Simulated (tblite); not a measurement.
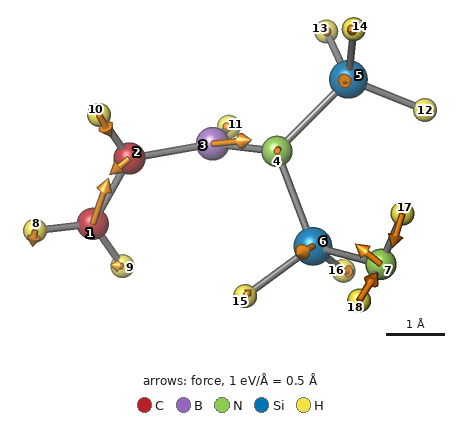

Starting geometry of C2H11BN2Si2 with the computed forces as orange arrows. Style: ball-and-stick. Shown at a tilt.

Computed with tblite 0.8.0, GFN2-xTB geometry optimisation, gas phase. 

> What follows when this structure is relaxed?

It isn't relaxed: the largest force vector, on C atoms, is 1.81 eV/Å. The final displacements have little in common with the starting forces (cosine between the two patterns 0.20). H11 moves most after the best rigid fit: 1.91 Å. Largest moves by element: H 1.91 Å, B 0.65 Å, N 0.56 Å, C 0.53 Å, Si 0.45 Å. Near-neighbour distances that change, for instance: B3–N4 1.520 → 1.409 Å, Si6–N7 1.779 → 1.723 Å, N7–H17 1.043 → 1.007 Å, Si6–H15 1.490 → 1.457 Å. Bond angles that change, for instance: B3–N4–Si6 110.9° → 122.2°, H8–C1–H9 124.0° → 115.6°, N4–Si6–N7 114.6° → 106.7°. Among other motions, groups turn about C2–B3 by about 55°. Over 168 geometry steps the energy falls by 24.5 kcal/mol.

The GFN2-xTB geometry optimisation behind this (18 atoms in its input) took 5.5 s on one thread of Intel Xeon at 2.5 GHz, with a peak memory of 0.18 GiB. The host was shared with other jobs.
